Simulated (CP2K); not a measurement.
# Core excitations of borylbenzene, part 3 of 3

Wanted: line positions and strengths at the C K edge of borylbenzene.

CP2K 2026.2; core excitations of borylbenzene by linear-response TDDFT with core-valence separation.

So far. Step 5 (Another basis, C K edge): Against PBEh(45%) in aug-cc-pVDZ, the leading lines move by -0.35 eV (C2, to 280.11), -0.28 eV (C3, to 280.44), -0.32 eV (C4, to 281.10) and -0.32 eV (C5, to 280.57); the strength of C2's goes from 0.0227 to 0.0246. The next line of C2 over the strength cut lies 2.34 eV higher, against 2.19.

### Step 7. A changed run, C K edge

Level of this step: core excitations by linear-response TDDFT with core-valence separation, all-electron GAPW, PBEh(45%) (CP2K).

In this try the input is made faulty on purpose, to show what that does.

File run.inp:

```
&GLOBAL
  PROJECT mol
  RUN_TYPE ENERGY
  PRINT_LEVEL LOW
  PREFERRED_DIAG_LIBRARY SCALAPACK
&END GLOBAL
&FORCE_EVAL
  &DFT
    BASIS_SET_FILE_NAME EMSL_BASIS_SETS
    POTENTIAL_FILE_NAME POTENTIAL
    AUTO_BASIS RI_XAS MEDIUM
    CHARGE 0
    &MGRID
      CUTOFF 300
      REL_CUTOFF 50
      NGRIDS 5
    &END MGRID
    &QS
      METHOD GAPW
    &END QS
    &POISSON
      PERIODIC NONE
      PSOLVER WAVELET
    &END POISSON
    &SCF
      SCF_GUESS ATOMIC
      EPS_SCF 1.0E-07
      MAX_SCF 3
    &END SCF
    &XC
      &XC_FUNCTIONAL
        &HYB_GGA_XC_PBEH
          _BETA 0.45
        &END HYB_GGA_XC_PBEH
      &END XC_FUNCTIONAL
      &HF
        FRACTION 0.45
        &MEMORY
          MAX_MEMORY 4800
        &END MEMORY
      &END HF
    &END XC
    &XAS_TDP
      &DONOR_STATES
        DEFINE_EXCITED BY_INDEX
        ATOM_LIST 2 3 4 5
        STATE_TYPES 1s 1s 1s 1s
        N_SEARCH 7
        LOCALIZE
      &END DONOR_STATES
      TAMM_DANCOFF T
      N_EXCITED 30
      GRID C 150 200
      &KERNEL
        RI_REGION 3
        &XC_FUNCTIONAL
          &HYB_GGA_XC_PBEH
            _BETA 0.45
          &END HYB_GGA_XC_PBEH
        &END XC_FUNCTIONAL
        &EXACT_EXCHANGE
          FRACTION 0.45
        &END EXACT_EXCHANGE
      &END KERNEL
    &END XAS_TDP
    &LOCALIZE
    &END LOCALIZE
  &END DFT
  &SUBSYS
    &CELL
      ABC 15 15 15
      PERIODIC NONE
    &END CELL
    &TOPOLOGY
      &CENTER_COORDINATES
      &END CENTER_COORDINATES
    &END TOPOLOGY
    &COORD
      B     2.418472   -0.011805    0.067168
      C     0.884353   -0.004913    0.023910
      C     0.172784    1.048049   -0.600258
      C    -1.220965    1.058014   -0.640921
      C    -1.939841    0.009559   -0.053664
      C    -1.266169   -1.046530    0.571889
      C     0.127731   -1.049606    0.608426
      H     3.042979    0.882864   -0.433120
      H     3.006109   -0.911899    0.601041
      H     0.733957    1.864494   -1.057202
      H    -1.752619    1.877080   -1.125848
      H    -3.030392    0.015483   -0.084219
      H    -1.831648   -1.859749    1.027307
      H     0.655249   -1.871042    1.095489
    &END COORD
    &KIND B
      BASIS_SET aug-cc-pVDZ
      POTENTIAL ALL
    &END KIND
    &KIND C
      BASIS_SET aug-cc-pVDZ
      POTENTIAL ALL
    &END KIND
    &KIND H
      BASIS_SET aug-cc-pVDZ
      POTENTIAL ALL
    &END KIND
  &END SUBSYS
&END FORCE_EVAL
```

Run with:

```console
OMP_NUM_THREADS=2 cp2k.psmp -i run.inp -o run.out
```

Numbers of over 12 decimals in the logs are rounded to 6 here.

The program printed:

```text
[banner, memory and clock lines left out]
 [... set-up lines ...]
 [... banner ...]
 TOTAL NUMBERS AND MAXIMUM NUMBERS
  Total number of            - Atomic kinds:                                   3
                             - Atoms:                                         14
                             - Shell sets:                                    91
                             - Shells:                                        98
                             - Primitive Cartesian functions:                168
                             - Cartesian basis functions:                    238
                             - Spherical basis functions:                    224
  Maximum angular momentum of the orbital basis functions:                     2
 SCF PARAMETERS         Density guess:                                    ATOMIC
                        max_scf:                                               3
                        max_scf_history:                                       0
                        max_diis:                                              4
                        eps_scf:                                        1.00E-07
                        eps_scf_history:                                0.00E+00
                        eps_diis:                                       1.00E-01
                        eps_eigval:                                     1.00E-05
                        level_shift [a.u.]:                             0.000000
                        Mixing method:                           DIRECT_P_MIXING
                        No outer SCF
 Extrapolation method: initial_guess
 Number of electrons:                                                         48
 Number of occupied orbitals:                                                 24
 Number of molecular orbitals:                                                24
 Number of orbital functions:                                                224
 Number of independent orbital functions:                                    224
 SCF WAVEFUNCTION OPTIMIZATION
  Step     Update method      Time    Convergence         Total energy    Change
     1 P_Mix/Diag. 0.40E+00   28.2     8.29989415      -259.4629150194 -2.59E+02
     2 P_Mix/Diag. 0.40E+00    5.9     4.86390615      -258.3839233125  1.08E+00
     3 P_Mix/Diag. 0.40E+00    5.9     2.94986977      -257.9002544826  4.84E-01
  Leaving inner SCF loop after reaching     3 steps.
  Electronic density on regular grids:        -35.0269469136       12.9730530864
  Core density on regular grids:               48.0000000000       -0.0000000000
  Hard and soft densities (Lebedev):         -301.2483661186     -288.2753126006
  Total Rho_soft + Rho1_hard - Rho1_soft      -48.0000004316
  Total charge density (r-space):              -0.0000004316
  Total Rho_soft + Rho0_soft (g-space):        -0.0000005184
  Overlap energy of the core charge distribution:               2.16768e-05
  Self energy of the core charge distribution:               -200.802135
  Core Hamiltonian energy:                                    -48.636820
  Hartree energy:                                              83.905943
  Exchange-correlation energy:                                 -8.432758
  Hartree-Fock Exchange energy:                               -16.732794
  GAPW| Exc from hard and soft atomic rho1:                   -13.468547
  GAPW| local Eh = 1 center integrals:                        -53.733166
  Total energy:                                              -257.900254
 *******************************************************************************
 *   ___                                                                       *
 *  /   \                                                                      *
 * [ABORT]                                                                     *
 *  \___/     SCF run NOT converged. To continue the calculation regardless,   *
 *    |             please set the keyword IGNORE_CONVERGENCE_FAILURE.         *
 *  O/|                                                                        *
 * /| |                                                                        *
 * / \                                                            qs_scf.F:702 *
 *******************************************************************************
```

Run time: 43 s. Hardware: 2 threads of Arm Neoverse V1, shared host; peak memory 2.8 GiB.

The run stopped without converging, so none of its numbers is a property of the system.

The fault put into the input: the SCF is cut at three steps.

### Step 8. The C K edge level by level

```
           level  exact exchange (%)  C2 (eV)  C3 (eV)  C4 (eV)  C5 (eV)
       PBEh(45%)                  45   280.46   280.72   281.42   280.89
PBEh(45%) + GW2X                  45   286.07   286.44   287.20   286.61
```

Leading lines.

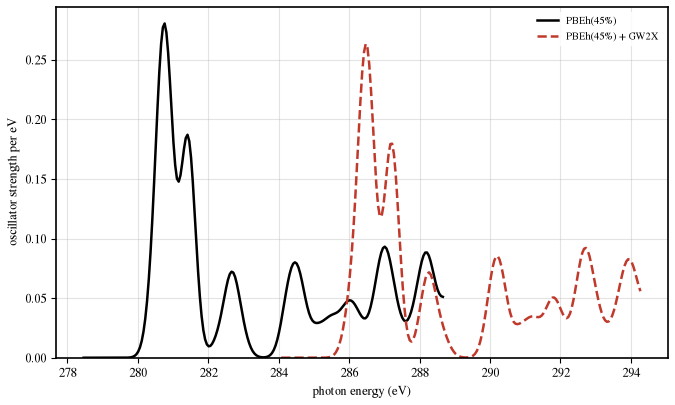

The spectrum at each level.

### Step 9. What came out

- C 1s ionisation energy, PBEh(45%) + GW2X: C2 291.34, C3 292.13, C4 292.06 and C5 292.27 eV
- C K edge, leading lines, PBEh(45%) + GW2X: C2 286.07 eV, C3 286.44 eV, C4 287.20 eV and C5 286.61 eV

What this shows: ZORA raises the C K line by 0.20 eV in this basis. At PBEh(45%) + GW2X the leading lines run from C2 (bonded to B and 2 C) to C4 (bonded to 2 C and H) over 1.13 eV. Not shown: PBE at the C K edge, which gave a spurious low root or one that runs against the share of exact exchange. Lines are vertical, at one geometry, with no vibrational structure. GW2X ionisation energies and lines can be off by 1 to 2 eV either way, and a good line position may hide errors that cancel. These values hold no scalar relativity, about 0.1 eV for C 1s. Rydberg lines, and the discretised continuum above threshold, depend on the basis and the box.

[Banner, clock and machine lines of the logs are left out without a mark of their own.]

[Logs are printed without paths, hosts, clocks, repeated set-up lines and the standing remarks that a program may print on its own settings, such as how far it seeks lower states.]

[Hosts, paths, dates, database ids (printed as entryN), source tags and the programs' standing remarks are cut or masked in the printed files.]
